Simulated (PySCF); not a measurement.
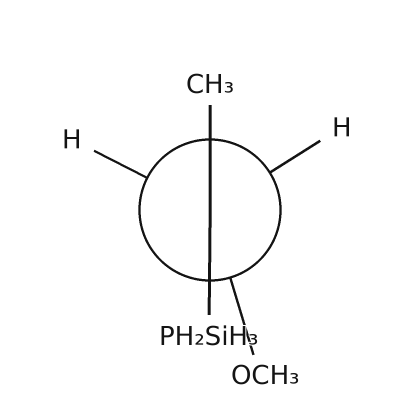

A Newman projection along the B–C bond, boron in front; angles are drawn as computed, but eclipsed bonds slightly apart. State: charge +1, singlet. Geometry: a frame of a GFN2-xTB molecular-dynamics simulation, not a minimum.

### Which molecule is it?

C3H13BOPSi (charge +1), COCB(C)[PH2+][SiH3]

### What is the torsion angle from the front PH2SiH3 to the back OCH3? The sign is positive where the front bond must turn clockwise to cover the back bond.

−6°, synperiplanar (eclipsed).

Cost: the PBE0/pcSseg-1 NMR shielding run behind this (20 atoms in its input) took 84 s of wall time on one thread (processor not recorded).
